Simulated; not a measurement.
Run report: C, single-point calculation

C (9 atoms in the cell), computed with DFT PBE, scalar-relativistic, plane waves, PAW, spin-polarised.

The structure was made by a generator, so it may or may not be a known phase.

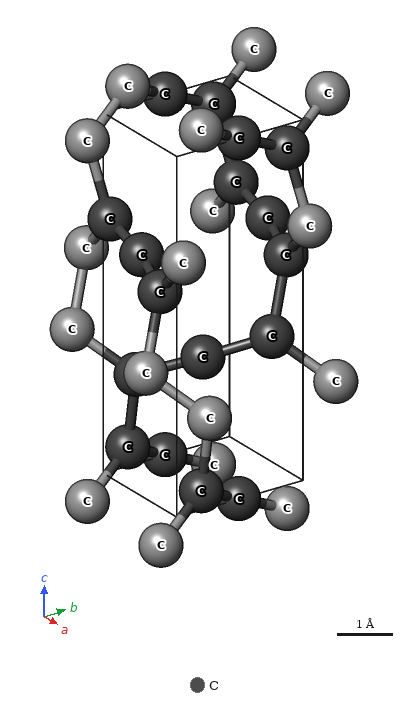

**Figure 1.** The structure as given in the input (ball-and-stick view of the cell of the calculation, seen slightly off an axis; neighbours outside the cell are drawn fainter). Near neighbours in the crystal (not all of them lie inside the picture): C has 3 C at 1.34 to 1.53 Å; C has 2 C at 1.34 Å.

**Input file**
```yaml
crystal:
  lattice:
    - [3.7379830333, 0.0, 0.0]
    - [-1.8689915166, 3.2371882657, 0.0]
    - [0.0, 0.0, 6.8606364766]
  atoms:
    - { symbol: C, position: [0.1441889748, 0.1755893346, 0.274024211], spin: 1.0 }
    - { symbol: C, position: [0.8244106654, 0.9685996403, 0.6073575443], spin: 1.0 }
    - { symbol: C, position: [0.0314003597, 0.8558110252, 0.9406908777], spin: 1.0 }
    - { symbol: C, position: [0.8244106654, 0.8558110252, 0.3926424557], spin: 1.0 }
    - { symbol: C, position: [0.0314003597, 0.1755893346, 0.0593091223], spin: 1.0 }
    - { symbol: C, position: [0.1441889748, 0.9685996403, 0.725975789], spin: 1.0 }
    - { symbol: C, position: [0.5048060924, 0.4951939076, 0.3333333333], spin: 1.0 }
    - { symbol: C, position: [0.5048060924, 0.0096121848, 0.6666666667], spin: 1.0 }
    - { symbol: C, position: [0.9903878152, 0.4951939076, 0.0], spin: 1.0 }
basis:
  ecutwfc: 420
kpoints:
  mp_grid: { grid: [6, 6, 4] }
hamiltonian:
  xc: pbe
scf:
  occupations: { method: gaussian, width: 0.1 }
  lower_state_search: "off"
output:
  forces: true
  stress: true
  eigenvalues: true
  populations: true
magnetization:
  spin_polarized: true
```

Launch command:
```bash
dft run input.yaml --threads 1 --pin off --max-ram 2560MiB --backend cpu --events-out ev --progress --plain --runs-dir out
```

**What the program printed**
```
Engine: dft, x86_64-unknown-linux-gnu
Pseudopotentials: kind: paw
Pseudopotential: C, paw, valence charge 4, recommended cutoff 420 eV (normal), C.paw
Functional definition: PBE
  parameter kappa = 0.804
  parameter beta = 0.06672455060314922
  exchange = pbe_x(kappa = kappa, mu = beta*pi^2/3)
  correlation = pbe_c(beta = beta)
Crystal: 9 atoms, lattice volume = 83.018 Å³
Basis set: ecut = 420 eV, 1619 PW (Γ), exchange–correlation on 50×50×96 points (8 copies of the dense FFT grid, shifted against one another)
Bands: 32, of which v1, the nominal top of the filled ones, is band 18 counted from 1 (17 counted from 0)
Symmetry: 6 space group operations
Space group: P3112 (ITA 151), of the structure as read, at distance tolerance 4.4e-5 Å
Magnetic group: BNS 151.29 (UNI 1259), of the structure as read, at distance tolerance 4.4e-5 Å
k-points: 24 of 144 (time reversal used)
Non-local potential: C, projectors of the file, l = 0: 2, l = 1: 2, l = 2: 1
PAW form: soft (Blöchl's): semilocal exchange-correlation on the pseudo side does not see the compensation charge
PAW one-centre angular grid: C, 110 points (default); XC on 64 Gauss nodes
Initial density: superposition of atomic densities (chi_scale 0.1, normalization cell)
Starting moments: Σ|m| = 9 μB on 9 of 9 sites
Initial wavefunctions: pseudopotential atomic-orbital guess
Functional: x = pbe(κ = 0.804, μ = 0.2195149727645171), c = pbe(β = 0.06672455060314922)
SCF iter   1: F=—  HF=-2249.458068 eV  |F-HF|=—  |Δ(HF+E_count)|=         —  Δρ=1.08e-1 (↑5.90e-2 ↓1.08e-1)  dr2=1.05e1  dr2_m=2.98e0  M=1.786 μB ∫|m|=1.786 μB  β_m=0.30  ethr=3.10e-3  ⟨swp⟩=6.2  Hψ=6991  notcnv=0  defer=31
preconditioner: auto → Kerker (q_TF=auto, 2.374 Å⁻¹)  [metal: Δε(μ)=0.027 eV  Ē_g=16.280 eV  σ=0.100 eV  W_gap=0.15  n_scr=22 (ndim 8)  ℏωp=24.5 eV  f_vac=0.000  D(μ)=3.54/eV (n_scr^D=36)]
spin=Collinear: Kerker preconditioning applied to the charge; magnetization (m = ρ↑ − ρ↓) channel mixes plain (no charge-response kernel on spin).
SCF iter   2: F=—  HF=-2249.114148 eV  |F-HF|=—  |Δ(HF+E_count)|=   3.44e-1  Δρ=8.05e-2 (↑4.43e-2 ↓8.05e-2)  dr2=5.97e0  dr2_m=1.72e0  M=1.240 μB ∫|m|=1.241 μB  β_m=0.30  ethr=3.10e-3  ⟨swp⟩=3.0  Hψ=2951  notcnv=0  defer=370
SCF iter   3: F=—  HF=-2247.359058 eV  |F-HF|=—  |Δ(HF+E_count)|=    1.76e0  Δρ=3.70e-2 (↑3.67e-2 ↓3.70e-2)  dr2=1.32e-1  dr2_m=9.85e-1  M=0.840 μB ∫|m|=0.841 μB  β_m=0.30  ethr=3.10e-3  ⟨swp⟩=2.8  Hψ=2426  notcnv=0  defer=370
SCF iter   4: F=—  HF=-2247.839205 eV  |F-HF|=—  |Δ(HF+E_count)|=   4.80e-1  Δρ=2.82e-2 (↑2.77e-2 ↓2.82e-2)  dr2=7.77e-2  dr2_m=5.68e-1  M=0.594 μB ∫|m|=0.597 μB  β_m=0.30  ethr=3.67e-4  ⟨swp⟩=1.2  Hψ=1932  notcnv=0  defer=364
SCF iter   5: F=—  HF=-2248.139906 eV  |F-HF|=—  |Δ(HF+E_count)|=   3.01e-1  Δρ=2.11e-2 (↑2.02e-2 ↓2.11e-2)  dr2=6.69e-3  dr2_m=3.23e-1  M=0.412 μB ∫|m|=0.420 μB  β_m=0.30  ethr=2.16e-4  ⟨swp⟩=3.0  Hψ=2294  notcnv=0  defer=364
SCF iter   6: F=—  HF=-2248.278407 eV  |F-HF|=—  |Δ(HF+E_count)|=   1.39e-1  Δρ=1.57e-2 (↑1.54e-2 ↓1.57e-2)  dr2=2.86e-3  dr2_m=1.82e-1  M=0.298 μB ∫|m|=0.309 μB  β_m=0.30  ethr=1.86e-5  ⟨swp⟩=2.4  Hψ=2044  notcnv=0  defer=364
SCF iter   7: F=—  HF=-2248.361440 eV  |F-HF|=—  |Δ(HF+E_count)|=   8.30e-2  Δρ=1.16e-2 (↑1.16e-2 ↓1.16e-2)  dr2=7.12e-4  dr2_m=1.02e-1  M=0.218 μB ∫|m|=0.232 μB  β_m=0.30  ethr=7.94e-6  ⟨swp⟩=2.0  Hψ=2029  notcnv=0  defer=364
Mixer restart at iter 7: flushing history
spin-set hold released at iteration 7 (site moments contracting): the magnetisation degrees of freedom join the quasi-Newton model from the next iteration; the mixer history was flushed
SCF iter   8: F=—  HF=-2248.404224 eV  |F-HF|=—  |Δ(HF+E_count)|=   4.28e-2  Δρ=8.66e-3 (↑8.65e-3 ↓8.66e-3)  dr2=3.96e-4  dr2_m=5.69e-2  M=0.167 μB ∫|m|=0.182 μB  β_m=0.65  ethr=1.98e-6  ⟨swp⟩=2.0  Hψ=1965  notcnv=0  defer=364
SCF iter   9: F=—  HF=-2248.459861 eV  |F-HF|=—  |Δ(HF+E_count)|=   5.56e-2  Δρ=8.50e-4 (↑7.78e-4 ↓8.50e-4)  dr2=5.23e-5  dr2_m=4.95e-4  M=0.013 μB ∫|m|=0.050 μB  β_m=0.82  ethr=1.10e-6  ⟨swp⟩=3.0  Hψ=2684  notcnv=0  defer=364
SCF iter  10: F=—  HF=-2248.460680 eV  |F-HF|=—  |Δ(HF+E_count)|=   8.19e-4  Δρ=3.78e-4 (↑3.78e-4 ↓3.01e-4)  dr2=1.92e-5  dr2_m=8.52e-5  M=0.005 μB ∫|m|=0.025 μB  β_m=0.91  ethr=1.45e-7  ⟨swp⟩=3.1  Hψ=2708  notcnv=0  defer=364
SCF iter  11: F=—  HF=-2248.460854 eV  |F-HF|=—  |Δ(HF+E_count)|=   1.73e-4  Δρ=1.27e-4 (↑4.90e-5 ↓1.27e-4)  dr2=1.02e-5  dr2_m=5.08e-6  M=0.000 μB ∫|m|=0.007 μB  β_m=0.96  ethr=5.34e-8  ⟨swp⟩=3.1  Hψ=2721  notcnv=0  defer=367
SCF iter  12: F=—  HF=-2248.460861 eV  |F-HF|=—  |Δ(HF+E_count)|=   7.23e-6  Δρ=5.35e-5 (↑5.35e-5 ↓2.22e-5)  dr2=1.81e-6  dr2_m=9.19e-7  M=-0.000 μB ∫|m|=0.003 μB  β_m=0.98  ethr=2.84e-8  ⟨swp⟩=2.3  Hψ=2088  notcnv=0  defer=367
SCF iter  13: F=—  HF=-2248.460862 eV  |F-HF|=—  |Δ(HF+E_count)|=   1.43e-6  Δρ=1.32e-5 (↑1.32e-5 ↓6.02e-6)  dr2=1.02e-7  dr2_m=5.99e-8  M=-0.000 μB ∫|m|=0.001 μB  β_m=0.99  ethr=5.04e-9  ⟨swp⟩=2.0  Hψ=2015  notcnv=0  defer=367
iter 14 did not close the SCF: its close was put off for a magnetic moment that had not settled (scf_convergence_deferred on its scf_iter line)
SCF iter  14: F=-2248.460862 eV  HF=-2248.460862 eV  |F-HF|=5.84e-10  |Δ(HF+E_count)|=   1.10e-7  Δρ=1.60e-6 (↑1.60e-6 ↓8.49e-7)  dr2=2.63e-9  dr2_m=7.96e-10  M=-0.000 μB ∫|m|=0.000 μB  β_m=0.99  ethr=2.78e-10  ⟨swp⟩=12.5  Hψ=8866  notcnv=0
SCF iter  15: F=-2248.460862 eV  HF=-2248.460862 eV  |F-HF|=7.00e-11  |Δ(HF+E_count)|=   1.47e-9  Δρ=1.40e-7 (↑1.40e-7 ↓1.35e-7)  dr2=9.72e-11  dr2_m=2.03e-12  M=-0.000 μB ∫|m|=0.000 μB  ethr=7.30e-12  ⟨swp⟩=1.1  Hψ=3772  notcnv=0
WARN: the starting moments were not kept: the SCF closed with an absolute magnetisation of 2.9e-6 μB, where they sum to 9 μB in size (9 sites). That is at most 0.1 of that sum. Measured as dr2_m measures the in/out step, that magnetisation stands 1.2e-12 eV from none, at or under the dr2_threshold of 1.0e-7 eV: it is no larger than a step whose dr2_m would equal this threshold. The system may hold no moment; this SCF shows only that its start led to no more than that. To try another start: raise the starting moments (crystal.atoms[].spin, magnetization.per_species, magnetization.initial_magnetization, or on a non-collinear deck that types none of these the spinor_matrix: blocks that start its atoms; where the total moment is fixed, keep their sum and leave initial_magnetization as it is; typed ones take the place of any that the run laid by itself, positive ones on a crystal's lanthanoids without a Hubbard term where scf.initial_density.shell_occupations: [] is typed) or, if the notice of its spin-set hold's release reads "site moments contracting" or "site moments show no strong build", lengthen the hold (scf.mixing.spin_hold: { on: { confirm: 4 } }). Each may lead to a state that holds a moment. A second SCF, from the converged charge density, with the starting moments and any scf.initial_density.shell_occupations laid on it anew, would have followed, and was not run: the deck does not ask for one (magnetization.retry_lost_moments is false, the default). To let it run, set magnetization.retry_lost_moments: true and run the deck again, where that key's refused combinations let it; where memory then withholds it, that run's warning says so.
SCF 1 converged in 15 iterations: F = -2248.460862 eV  dr2 = 9.72e-11
  greatest PAW one-centre occupation: 0.695 electrons in one spin orbital (limit 2), on the C atom at site 8 (counted from 0), in its partial waves of l = 0
```

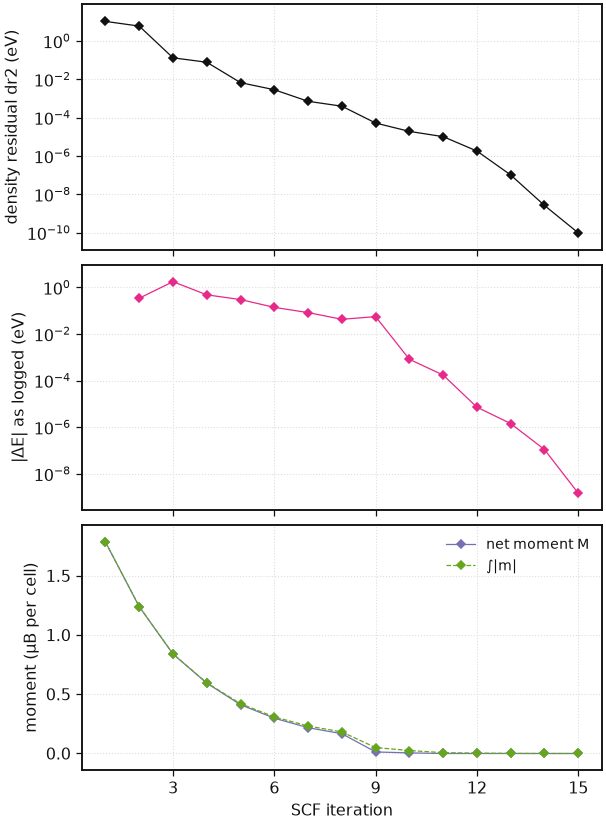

**Figure 2.** Convergence of the self-consistent field: density residual dr2, size of the energy change and magnetic moment against the SCF iteration. The residual falls at every step. The net moment goes from 1.8 to 0.0 μB per cell, and ∫|m| falls to zero.

```
SCF converged after 15 iterations
Magnetization: -0.0000 μB (18.0000 up, 18.0000 down)
Absolute magnetization: 0.0000 μB (∫|ρ↑−ρ↓|, with the PAW one-centre terms)
Spin contamination: 0.0000 ħ² per cell (⟨S²⟩ above its minimum at these occupations)
Per-site moments (μB) at R_I (Å): [(4.8622621016873736e-8, 0.5533452206187566), (4.862262100534223e-8, 0.5533452206187567), (4.862262101468555e-8, 0.5533452206187566), (4.86226210267666e-8, 0.5533452206187567), (4.862262097735521e-8, 0.5533452206187569), (4.862262103872323e-8, 0.5533452206187569), (-2.342316807629933e-7, 0.5533452206187566), (-2.3423168074971043e-7, 0.5533452206187567), (-2.3423168077434117e-7, 0.5533452206187566)]
Free energy (F): -2248.460862 eV
Harris-Foulkes:  -2248.460862 eV  (|F-HF|=7.00e-11)
Internal energy: -2248.454671 eV  (E = F + TS)
E sigma→0 (E₀):  -2248.457767 eV
Entropy (-TS):   -0.006191 eV (-0.688 meV/atom)
Fermi energy:    6.585978 eV
--- Per-component energies (eV) ---
  E_band       = -83.209085
  E_kinetic    = 803.282868
  E_local      = -1231.589892  (includes V_loc(G=0)·N_el)
  E_nonlocal   = 246.490665
  E_hartree    = 342.311959
  E_xc         = -425.653305
  E_vxc        = -526.462653  (∫ρ·V_xc dr)
  E_paw        = -892.802490  (= ΣΔE_a)
  E_vpaw       = -59.553926  (= ΣTr[D̂ρ^β])
  E_aug_tail   = 0.000074  (compensation charges beyond the density's cutoff)
  E_ewald      = -1090.494549
  E_smearing   = -0.006191  (= −TS)
  E_closure    = -0.000000  (closes the sum)
  Σ components = -2248.460862   (vs F -2248.460862, Δ=0.00e0)
--- Forces (eV/Å), atoms counted from 1 ---
  atom   1  C      0.00332386     0.00267314     0.01377220
  atom   2  C     -0.00397694     0.00154197     0.01377220
  atom   3  C      0.00065308    -0.00421512     0.01377220
  atom   4  C     -0.00065308    -0.00421512    -0.01377220
  atom   5  C     -0.00332386     0.00267314    -0.01377220
  atom   6  C      0.00397694     0.00154197    -0.01377220
  atom   7  C      0.00622209    -0.00359232    -0.00000000
  atom   8  C      0.00000000     0.00718465     0.00000000
  atom   9  C     -0.00622209    -0.00359232     0.00000000
  max |Σ_I F_I| component: 2.36e-16 eV/Å
--- Stress (GPa, compression-positive) ---
        0.099219       0.000000       0.000000
        0.000000       0.099219      -0.000000
        0.000000      -0.000000       0.228710
  P = ⅓ Tr σ = 0.1424 GPa (1.424 kbar)
--- Band table (eV; the first three rows and the last of 48) ---
  k-point 0 ↑: bands = ["-12.3984", "-10.4074", "-10.4074", "-5.9064", "-5.9064", "-4.2834", "-4.1097", "-3.4556", "-3.4556", "-1.6234", "-1.6234", "0.4025", "2.0414", "2.0414", "3.6056", "5.1843", "5.5381", "5.5381", "7.8430", "7.8430", "9.1942", "9.3723", "9.3723", "9.4874", "12.3255", "14.0811", "14.0811", "16.1007", "16.4099", "16.4099", "18.0311", "19.7334"]
  k-point 1 ↑: bands = ["-12.2670", "-11.2457", "-9.4557", "-6.7237", "-5.2570", "-4.4154", "-4.0555", "-3.6894", "-3.2415", "-2.4265", "-0.5704", "0.4255", "1.9335", "2.2283", "3.2745", "5.1432", "5.2553", "5.6024", "7.8198", "8.2927", "8.8117", "9.2911", "9.4098", "9.7862", "12.6704", "13.8502", "14.3976", "15.0984", "15.2994", "17.3762", "18.7933", "19.9798"]
  k-point 2 ↑: bands = ["-11.8775", "-11.8775", "-8.8370", "-7.3029", "-4.7621", "-4.7621", "-3.9047", "-3.9047", "-3.0983", "-2.7686", "0.2325", "0.2325", "1.8994", "2.6232", "2.6232", "5.1063", "5.1063", "5.5406", "8.0008", "8.5689", "8.5689", "9.1746", "9.6921", "9.6921", "13.5415", "13.5415", "14.4368", "14.4368", "14.4712", "18.0710", "19.5599", "19.9427"]
  k-point 23 ↓: bands = ["-10.9387", "-10.5443", "-9.1605", "-7.8730", "-7.5379", "-7.2980", "-3.2483", "-2.4230", "-1.9482", "-1.8896", "-0.6790", "-0.0799", "1.1405", "1.5299", "2.5774", "4.6794", "5.4191", "6.2294", "6.5896", "7.3197", "8.3381", "11.2388", "12.5751", "13.6298", "15.0226", "15.2729", "15.4615", "15.5903", "15.8715", "16.2585", "17.7642", "19.0189"]
--- Löwdin populations: 9 sites ---
  site symbol       q [e]    m [muB]
     0      C      3.9792     0.0000
     1      C      3.9792     0.0000
     2      C      3.9792     0.0000
     3      C      3.9792     0.0000
     4      C      3.9792     0.0000
     5      C      3.9792     0.0000
     6      C      3.9283    -0.0000
     7      C      3.9283    -0.0000
     8      C      3.9283    -0.0000
  spilling = 0.009445 (of n_electrons = 36.000000)
```

**File populations.tsv**
```
# site	symbol	l	j	q_up	q_dn
# orbitals = lowdin
# n_electrons = 36.000000
# spilling = 0.009445
0	C	0_2S	-	0.458330	0.458330
0	C	1_2P	-	1.531255	1.531254
1	C	0_2S	-	0.458330	0.458330
1	C	1_2P	-	1.531255	1.531254
2	C	0_2S	-	0.458330	0.458330
2	C	1_2P	-	1.531255	1.531254
3	C	0_2S	-	0.458330	0.458330
3	C	1_2P	-	1.531255	1.531254
4	C	0_2S	-	0.458330	0.458330
4	C	1_2P	-	1.531255	1.531254
5	C	0_2S	-	0.458330	0.458330
5	C	1_2P	-	1.531255	1.531254
6	C	0_2S	-	0.480026	0.480026
6	C	1_2P	-	1.484134	1.484134
7	C	0_2S	-	0.480026	0.480026
7	C	1_2P	-	1.484134	1.484134
8	C	0_2S	-	0.480026	0.480026
8	C	1_2P	-	1.484134	1.484134
```

**Results in brief**

```json
{"quantity": "outcome", "value": "converged"}
{"quantity": "space group (tolerance 0.01 Å)", "value": "P3₁12 (151)"}
{"quantity": "electrons treated", "value": "36"}
{"quantity": "free energy", "value": "−2248.4609 eV"}
{"quantity": "Fermi energy", "value": "6.586 eV"}
{"quantity": "gap on the k-point mesh", "value": "none (metallic)"}
{"quantity": "net moment of the cell", "value": "0.00 μB"}
{"quantity": "integrated absolute moment", "value": "0.00 μB"}
{"quantity": "pressure", "value": "0.14 GPa"}
{"quantity": "largest force (length of the vector)", "value": "0.014 eV/Å"}
{"quantity": "hardware", "value": "1 thread of Intel Xeon (Sapphire Rapids), 16 GiB of memory available, shared host"}
{"quantity": "wall time", "value": "12 s"}
{"quantity": "peak memory", "value": "0.4 GiB"}
```

**Notes**

Warnings of the run: some starting moments were not kept.
